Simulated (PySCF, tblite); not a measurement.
# C₄H₉B: excited states, first hyperpolarisability

Wanted: excited states, first hyperpolarisability for C₄H₉B (`C=CB(C)C`).

Computed with tblite 0.8.0 and PySCF 2.14.0 and routines of our own; the level stands in each step. Atoms count from 0.

### Step 1. The system as given

14 atoms, charge 0, multiplicity 1; geometry from: force field or distance geometry start.

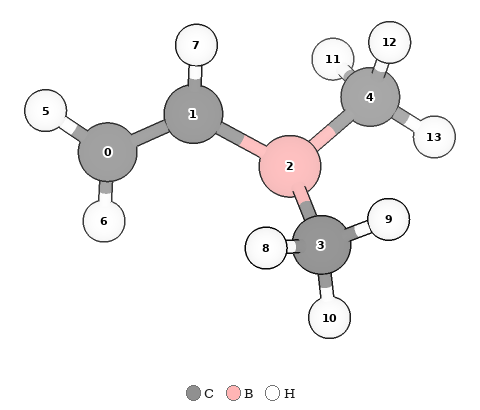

The starting geometry (carbon grey, boron pink, hydrogen white).

### Step 2. Geometry optimisation with GFN2-xTB

Job settings and geometry (Å):

```
{"job": {"kind": "relax", "xc": "GFN2-xTB", "basis": "xTB"}, "charge": 0, "multiplicity": 1}
C      1.792700    -1.236000    -0.608400
C      1.128200    -0.374800     0.194800
B     -0.394200    -0.086000    -0.015700
C     -0.675500     1.095000    -1.092600
C     -1.266500    -0.156400     1.339900
H      2.831800    -1.373000    -0.376900
H      1.282800    -1.734100    -1.432900
H      1.643900     0.117900     1.017200
H      0.289700     1.466900    -1.505300
H     -1.113000     1.991900    -0.562800
H     -1.304700     0.746200    -1.930600
H     -0.992900    -1.122500     1.811200
H     -0.898100     0.678200     1.999600
H     -2.324900    -0.013900     1.140200
```

Started as:

```
OMP_NUM_THREADS=1 python excited_run.py task.json out
```

The driver reads the jobs from task.json and runs them one after another.

Log:

```text
step      E/eV     max force
  0    -389.24654    2.674
  1    -389.45826    1.999
  2    -389.66376    0.787
  3    -389.70645    0.512
  4    -389.72512    0.372
  5    -389.74979    0.502
  6    -389.77046    0.429
  7    -389.78517    0.369
  8    -389.79708    0.329
  9    -389.80909    0.315
 10    -389.82098    0.335
 11    -389.83097    0.331
 12    -389.83842    0.233
 13    -389.84493    0.230
 14    -389.85164    0.252
 15    -389.85793    0.226
 16    -389.86293    0.191
 17    -389.86696    0.171
 18    -389.87027    0.145
 19    -389.87283    0.152
 20    -389.87462    0.114
 21    -389.87595    0.108
 22    -389.87758    0.134
 23    -389.88011    0.175
 24    -389.88310    0.186
 25    -389.88507    0.102
 26    -389.88605    0.072
 27    -389.88679    0.069
 28    -389.88757    0.099
 29    -389.88842    0.087
 30    -389.88899    0.059
 31    -389.88928    0.050
 32    -389.88950    0.043
 33    -389.88977    0.052
 34    -389.89007    0.042
 35    -389.89033    0.041
 36    -389.89058    0.047
 37    -389.89093    0.059
 38    -389.89153    0.076
 39    -389.89250    0.109
 40    -389.89370    0.133
 41    -389.89481    0.129
 42    -389.89568    0.106
 43    -389.89634    0.075
 44    -389.89692    0.061
 45    -389.89741    0.052
 46    -389.89778    0.053
 47    -389.89809    0.061
 48    -389.89846    0.062
 49    -389.89910    0.064
 50    -389.90006    0.067
 51    -389.90085    0.066
 52    -389.90169    0.078
 53    -389.90274    0.088
 54    -389.90447    0.127
 55    -389.90701    0.187
 56    -389.90970    0.283
 57    -389.91274    0.240
 58    -389.91695    0.237
 59    -389.91999    0.103
 60    -389.92328    0.213
 61    -389.92596    0.142
 62    -389.92826    0.094
 63    -389.92949    0.082
 64    -389.93087    0.096
 65    -389.93210    0.081
 66    -389.93304    0.076
 67    -389.93319    0.104
 68    -389.93394    0.076
 69    -389.93427    0.063
 70    -389.93468    0.034
 71    -389.93497    0.032
 72    -389.93518    0.031
 73    -389.93537    0.035
 74    -389.93566    0.041
 75    -389.93617    0.048
 76    -389.93684    0.051
 77    -389.93737    0.087
 78    -389.93756    0.080
 79    -389.93781    0.042
 80    -389.93798    0.041
 81    -389.93831    0.033
 82    -389.93859    0.043
 83    -389.93888    0.066
 84    -389.93908    0.060
 85    -389.93925    0.055
 86    -389.93939    0.019
 87    -389.93946    0.049
 88    -389.93954    0.028
 89    -389.93961    0.012
 90    -389.93967    0.009
```

Along the way: (not every step is listed)

```
step  energy from step 0 (eV)  largest force (eV/Å)
   0                   0.0000                2.6735
   1                  -0.2117                1.9995
   2                  -0.4172                0.7869
   3                  -0.4599                0.5117
   4                  -0.4786                0.3719
   5                  -0.5033                0.5023
   6                  -0.5239                0.4289
   7                  -0.5386                0.3694
   8                  -0.5505                0.3285
  15                  -0.6114                0.2259
  22                  -0.6310                0.1337
  29                  -0.6419                0.0868
  36                  -0.6440                0.0467
  43                  -0.6498                0.0747
  50                  -0.6535                0.0669
  57                  -0.6662                0.2395
  64                  -0.6843                0.0956
  71                  -0.6884                0.0319
  78                  -0.6910                0.0802
  85                  -0.6927                0.0549
  86                  -0.6929                0.0193
  87                  -0.6929                0.0485
  88                  -0.6930                0.0276
  89                  -0.6931                0.0124
  90                  -0.6931                0.0086
```

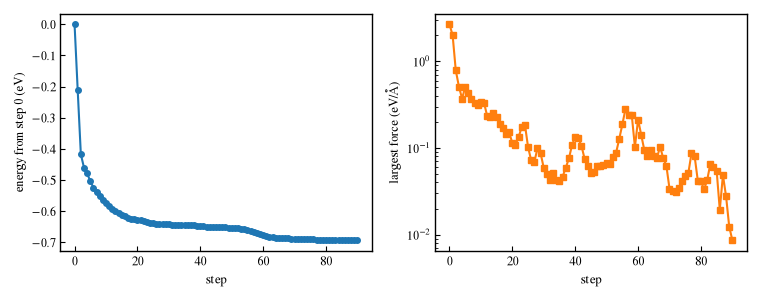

Energy and largest force along the relaxation.

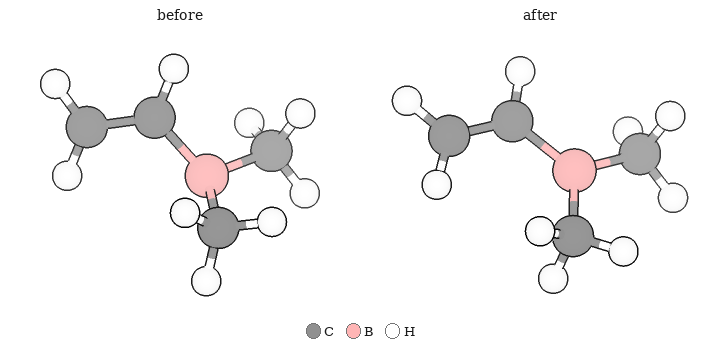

Before and after, at one scale.

Distances of close pairs at the start and the end, largest changes first:

```
  bond  before (Å)  after (Å)  change (Å)
 B2–C3       1.623      1.578      -0.045
 C3–H9       1.130      1.088      -0.042
 B2–C4       1.614      1.578      -0.035
C4–H12       1.126      1.091      -0.035
 C3–H8       1.114      1.087      -0.027
 C0–C1       1.352      1.331      -0.021
C4–H11       1.109      1.088      -0.021
C3–H10       1.104      1.091      -0.013
```

The next job starts from the end point, and lists it.

### Step 3. Vibrational analysis with GFN2-xTB

Job settings and geometry (Å):

```
{"job": {"kind": "ir", "xc": "GFN2-xTB", "basis": "xTB"}, "charge": 0, "multiplicity": 1}
C      1.900143    -0.925126    -0.722972
C      1.117862    -0.605219     0.305534
B     -0.252107     0.126243     0.197562
C     -0.669326     0.902329    -1.111330
C     -1.233312     0.075464     1.432727
H      2.829349    -1.463813    -0.609197
H      1.629656    -0.673781    -1.736379
H      1.455129    -0.915121     1.290927
H      0.170291     1.294426    -1.679785
H     -1.358659     1.721386    -0.917937
H     -1.195918     0.209740    -1.769509
H     -1.203934    -0.873381     1.964963
H     -0.921014     0.834378     2.152042
H     -2.268839     0.292002     1.181189
```

Log:

```text
mode    cm-1     km/mol
  1      45.9      1.01
  2      60.7      1.76
  3      88.0      1.37
  4     210.6      0.09
  5     280.4      0.08
  6     292.1      0.11
  7     424.2      0.52
  8     540.1      3.28
  9     664.3      1.53
 10     719.3      2.36
 11     860.2    134.86
 12     866.0      6.52
 13     869.9     18.56
 14     932.0     19.94
 15    1006.9     24.22
 16    1041.0     13.67
 17    1142.0    160.81
 18    1191.6    163.21
 19    1306.9     10.91
 20    1381.1     41.76
 21    1386.9     12.70
 22    1417.9      9.47
 23    1484.2      1.33
 24    1486.5      0.87
 25    1497.4      1.42
 26    1502.4      0.57
 27    1650.7     46.76
 28    2989.0      9.11
 29    2993.2     41.22
 30    3007.8     50.12
 31    3024.8     38.87
 32    3030.1     26.88
 33    3036.8     50.58
 34    3038.2     35.78
 35    3071.4     47.85
 36    3100.1     50.68
```

The strongest bands and the atoms that carry them (share of the mass-weighted mode):

```
cm⁻¹  km/mol                                 atoms
 860   134.9  B2 25 %, H10 15 %, H8 15 %, H12 14 %
1142   160.8                      B2 63 %, C4 11 %
1192   163.2                               B2 61 %
1651    46.8                      C1 47 %, C0 44 %
3008    50.1                               H7 89 %
3037    50.6                     H13 78 %, H9 12 %
3071    47.9                      H5 83 %, H6 10 %
3100    50.7                               H6 82 %
```

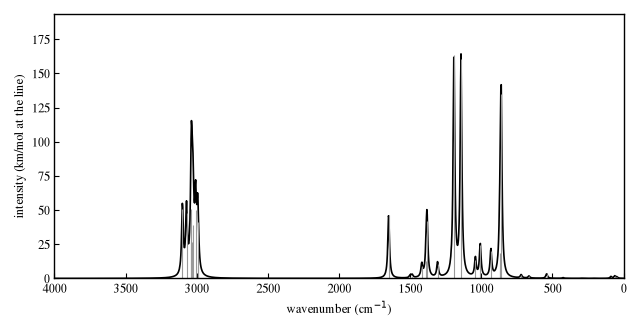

The infrared spectrum from these modes, unscaled. Lines are broadened to a width of 14 cm⁻¹ (Lorentzian).

### Step 4. Excited states: TDA BHandHLYP/def2-TZVP

Settings changed since step 3:

```diff
@@ -1,2 +1,2 @@
-{"job": {"kind": "ir", "xc": "GFN2-xTB", "basis": "xTB"}, "charge": 0, "multiplicity": 1}
+{"job": {"kind": "states", "xc": "BHandHLYP", "basis": "def2-TZVP", "tda": true, "soc": true, "nstates": 8, "ntriplets": 4, "nquad": 4}, "charge": 0, "multiplicity": 1}
 C      1.900143    -0.925126    -0.722972
```

Level: TDA BHandHLYP/def2-TZVP excited states, vertical, gas phase, spin-orbit mean-field couplings.

Log:

```text
coarse grid: 11016 points
cycle   1  E = -182.5930990038  dE =  4.032e-01  |g| = 4.017e-01  |ddm| = 2.500e+00
cycle   2  E = -182.6152234955  dE = -2.212e-02  |g| = 3.034e-01  |ddm| = 5.304e-01
cycle   3  E = -182.6385788998  dE = -2.336e-02  |g| = 4.787e-02  |ddm| = 2.857e-01
cycle   4  E = -182.6389548771  dE = -3.760e-04  |g| = 3.419e-02  |ddm| = 4.697e-02
cycle   5  E = -182.6392460461  dE = -2.912e-04  |g| = 1.316e-03  |ddm| = 2.194e-02
cycle   6  E = -182.6392466083  dE = -5.621e-07  |g| = 7.938e-04  |ddm| = 2.816e-03
final grid: 104392 points
cycle   7  E = -182.6339926566  dE = -2.755e-05  |g| = 3.655e-03  |ddm| = 3.716e-02
cycle   8  E = -182.6339939485  dE = -1.292e-06  |g| = 2.874e-03  |ddm| = 5.352e-03
cycle   9  E = -182.6339959135  dE = -1.965e-06  |g| = 1.260e-04  |ddm| = 1.861e-03
cycle  10  E = -182.6339959168  dE = -3.231e-09  |g| = 1.016e-04  |ddm| = 2.261e-04
cycle  11  E = -182.6339959193  dE = -2.501e-09  |g| = 1.849e-05  |ddm| = 7.523e-05
cycle  12  E = -182.6339959194  dE = -1.194e-10  |g| = 7.892e-06  |ddm| = 2.140e-05
converged SCF energy = -182.6339959194

Singlet excitations
state   eV       nm        f     d(h-e)  d(exc)  Lambda  PR(NTO)  |dmu|/D   mu/D   main configurations
  1   5.9832   207.2   0.00257   0.224   2.507   0.530   1.028    0.537    0.339   H-1->L 0.83, H-2->L 0.12
  2   6.1777   200.7   0.07880   0.735   2.653   0.574   1.027    2.901    2.519   H-2->L 0.63, H->L 0.27
  3   6.7153   184.6   0.34908   0.669   2.610   0.666   1.071    1.799    2.159   H->L 0.64, H-2->L 0.20, H-1->L 0.10
  4   8.1102   152.9   0.03802   0.895   3.369   0.338   1.226    2.945    3.330   H->L+1 0.75
  5   8.1735   151.7   0.00748   0.157   2.536   0.434   1.560                     H-3->L 0.48, H-5->L 0.19, H->L+1 0.08
  6   8.7507   141.7   0.01579   0.259   3.195   0.428   1.310                     H->L+2 0.31, H->L+3 0.27, H->L+4 0.15
  7   8.8500   140.1   0.01099   0.471   2.755   0.448   2.318                     H-3->L 0.18, H-4->L 0.13, H-5->L 0.12
  8   8.9112   139.1   0.09544   0.318   3.234   0.355   2.240                     H-2->L+1 0.35, H->L+2 0.34, H-1->L+1 0.14

Triplet excitations (Tamm-Dancoff)
state   eV     d(h-e)  d(exc)  Lambda  PR(NTO)   main configurations
  1   3.7419   0.229   2.137   0.723   1.007   H->L 0.87
  2   5.4227   0.244   2.431   0.522   1.030   H-1->L 0.72, H-2->L 0.23
  3   5.8106   0.881   2.548   0.511   1.037   H-2->L 0.67, H-1->L 0.21
  4   7.5679   0.413   2.465   0.482   2.033   H-3->L 0.28, H->L+3 0.24, H-5->L 0.14
S1 - T1 = 2.2414 eV

Spin-orbit couplings |<S|Hso|T>| (cm-1)
             T1       T2       T3       T4
S0        0.172    5.015    2.964   11.227
S1        2.331    1.477    6.494    4.824
S2        1.108    6.288    1.454    1.604
S3        0.818    2.866    1.982    0.898
S4        2.127    1.613    0.845    0.618
S5        1.190    5.291    2.485    0.630
S6        0.932    0.555    0.252    0.609
S7        1.855    0.883    1.248    5.454
S8        1.017    0.310    0.237    1.201
T1 sublevels (cm-1): 0.000 0.000 0.000   radiative rates (1/s): 0.544 0.0186 0.296
```

Run time: 27 s. Hardware: 1 thread of Arm Neoverse V2, shared host; peak memory 0.67 GiB.

Key values:

```
  quantity    value
S1 less T1  2.24 eV
```

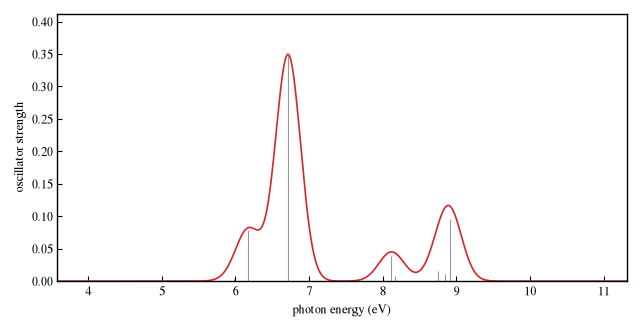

Absorption lines of the singlets. Lines are broadened to a width of 0.40 eV (Gaussian).

### Step 5. Excited states: TDDFT wB97X-D/def2-SVPD

Settings changed since step 4:

```diff
@@ -1,2 +1,2 @@
-{"job": {"kind": "states", "xc": "BHandHLYP", "basis": "def2-TZVP", "tda": true, "soc": true, "nstates": 8, "ntriplets": 4, "nquad": 4}, "charge": 0, "multiplicity": 1}
+{"job": {"kind": "states", "xc": "wB97X-D", "basis": "def2-SVPD", "tpa": true, "nstates": 6, "nquad": 5, "ntriplets": 0}, "charge": 0, "multiplicity": 1}
 C      1.900143    -0.925126    -0.722972
```

Level: TDDFT wB97X-D/def2-SVPD excited states, vertical, gas phase, two-photon moments by quadratic response.

Log:

```text
coarse grid: 11016 points
cycle   1  E = -182.4344262074  dE =  4.103e-01  |g| = 3.394e-01  |ddm| = 5.786e+00
cycle   2  E = -182.4538840679  dE = -1.946e-02  |g| = 2.380e-01  |ddm| = 9.202e-01
cycle   3  E = -182.4682639008  dE = -1.438e-02  |g| = 3.453e-02  |ddm| = 4.184e-01
cycle   4  E = -182.4685229400  dE = -2.590e-04  |g| = 2.324e-02  |ddm| = 8.562e-02
cycle   5  E = -182.4686626858  dE = -1.397e-04  |g| = 1.401e-03  |ddm| = 4.610e-02
cycle   6  E = -182.4686638047  dE = -1.119e-06  |g| = 7.818e-04  |ddm| = 8.153e-03
final grid: 104392 points
cycle   7  E = -182.4978883578  dE = -8.797e-05  |g| = 3.612e-03  |ddm| = 1.465e-01
cycle   8  E = -182.4978911885  dE = -2.831e-06  |g| = 2.360e-03  |ddm| = 1.893e-02
cycle   9  E = -182.4978925540  dE = -1.365e-06  |g| = 3.071e-04  |ddm| = 5.303e-03
cycle  10  E = -182.4978925965  dE = -4.250e-08  |g| = 1.038e-04  |ddm| = 2.119e-03
cycle  11  E = -182.4978925999  dE = -3.355e-09  |g| = 4.045e-05  |ddm| = 2.275e-04
cycle  12  E = -182.4978926004  dE = -5.508e-10  |g| = 1.207e-05  |ddm| = 1.411e-04
converged SCF energy = -182.4978926004

Singlet excitations
state   eV       nm        f     d(h-e)  d(exc)  Lambda  PR(NTO)  |dmu|/D   mu/D   delta(TPA)   sigma/GM   main configurations
  1   5.6526   219.3   0.00381   0.234   2.516   0.559   1.029    0.605    0.501        1.35      0.016   H-1->L 0.90
  2   5.8678   211.3   0.06073   0.772   2.660   0.594   1.032    2.828    2.488        1.57      0.020   H-2->L 0.61, H->L 0.34
  3   6.3748   194.5   0.25302   0.578   2.601   0.641   1.101    1.602    1.919      103.76      1.545   H->L 0.57, H-2->L 0.33
  4   7.7531   159.9   0.00168   0.080   2.500   0.452   1.296    0.275    0.342        1.21      0.027   H-3->L 0.64, H-5->L 0.10
  5   7.8027   158.9   0.05767   0.381   3.532   0.283   1.081    0.697    0.981        4.19      0.094   H->L+1 0.80, H->L+2 0.10
  6   8.3643   148.2   0.01290   0.971   2.922   0.444   1.491                                            H-4->L 0.43, H-3->L 0.19, H-5->L 0.14
```

It took 24 s on 1 thread of Arm Neoverse V2, shared host; peak memory 0.6 GiB.

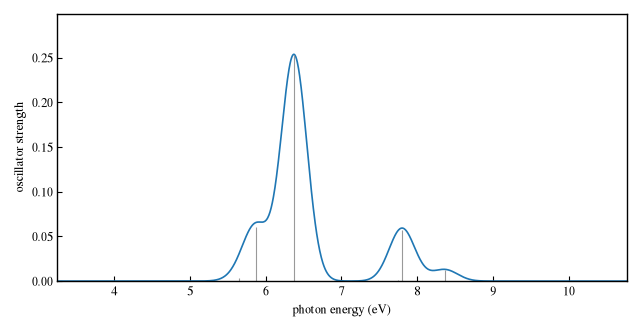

Absorption lines of the singlets. Lines are broadened to a width of 0.40 eV (Gaussian).

### Step 6. First hyperpolarisability: quadratic response B3LYP/def2-SVPD

Settings changed since step 5:

```diff
@@ -1,2 +1,2 @@
-{"job": {"kind": "states", "xc": "wB97X-D", "basis": "def2-SVPD", "tpa": true, "nstates": 6, "nquad": 5, "ntriplets": 0}, "charge": 0, "multiplicity": 1}
+{"job": {"kind": "beta", "xc": "B3LYP", "basis": "def2-SVPD", "wavelengths": [1550, 1064, 694.3]}, "charge": 0, "multiplicity": 1}
 C      1.900143    -0.925126    -0.722972
```

With the program's defaults for keys left out, this is: quadratic response B3LYP/def2-SVPD first hyperpolarisability, Taylor convention, gas phase.

Log:

```text
coarse grid: 11016 points
cycle   1  E = -182.4531910542  dE =  2.138e-01  |g| = 5.312e-01  |ddm| = 7.022e+00
cycle   2  E = -182.4187900944  dE =  3.440e-02  |g| = 6.320e-01  |ddm| = 1.730e+00
cycle   3  E = -182.5301063145  dE = -1.113e-01  |g| = 8.626e-02  |ddm| = 9.442e-01
cycle   4  E = -182.5319537372  dE = -1.847e-03  |g| = 3.281e-02  |ddm| = 1.662e-01
cycle   5  E = -182.5322382882  dE = -2.846e-04  |g| = 4.879e-03  |ddm| = 4.931e-02
cycle   6  E = -182.5322449887  dE = -6.700e-06  |g| = 8.632e-04  |ddm| = 9.724e-03
final grid: 104392 points
cycle   7  E = -182.5683544683  dE = -4.064e-05  |g| = 6.233e-03  |ddm| = 1.261e-01
cycle   8  E = -182.5683514471  dE =  3.021e-06  |g| = 7.098e-03  |ddm| = 2.112e-02
cycle   9  E = -182.5683646199  dE = -1.317e-05  |g| = 3.552e-04  |ddm| = 1.016e-02
cycle  10  E = -182.5683646376  dE = -1.767e-08  |g| = 2.414e-04  |ddm| = 9.946e-04
cycle  11  E = -182.5683646526  dE = -1.507e-08  |g| = 5.272e-05  |ddm| = 3.624e-04
cycle  12  E = -182.5683646534  dE = -7.778e-10  |g| = 1.485e-05  |ddm| = 9.931e-05
converged SCF energy = -182.5683646534

Lowest singlets (eV, f): 5.4000 0.0091  5.5268 0.0297  6.0805 0.2449

First hyperpolarisability (au)
process     nm      |vector|   parallel      HRS      DR
static         -      108.12      62.89      53.22   3.257
shg       1550.0      121.44      70.67      59.31   3.303
eope      1550.0      112.31      65.34          -       -
shg       1064.0      139.50      81.22      67.53   3.356
eope      1064.0      117.31      68.26          -       -
shg        694.3      208.75     121.67      98.78   3.501
eope       694.3      131.62      76.62          -       -
```

Wall time 19 s (1 thread of Arm Neoverse V2, shared host); peak memory 0.58 GiB.

### Step 7. Summary of results

| quantity | value |
| --- | --- |
| strongest single infrared mode (GFN2-xTB) | 1192 cm⁻¹, 163 km/mol |
| zero-point energy (GFN2-xTB) | 73.8 kcal/mol |
| S1 less T1 (step 4, TDA BHandHLYP/def2-TZVP) | 2.24 eV |
| β vector (step 6, quadratic response B3LYP/def2-SVPD) | static 108, SHG 1550.0 nm 121, SHG 1064.0 nm 140, SHG 694.3 nm 209 au |

What this shows: No mode is imaginary among the 36: a minimum at this level. The strongest single mode, at 1192 cm⁻¹, moves mainly B2. Unscaled tight-binding wavenumbers are off by several per cent, some by more. Its intensities can rank the bands wrongly. In step 4, the number of triplets below S1 is 3, and the largest singlet-triplet spin-orbit coupling is S0–T4, 11.23 cm⁻¹. β grows from 108 au (static) to 209 au for doubling at 694.3 nm: normal dispersion, which grows as twice the photon energy moves toward the bright states.
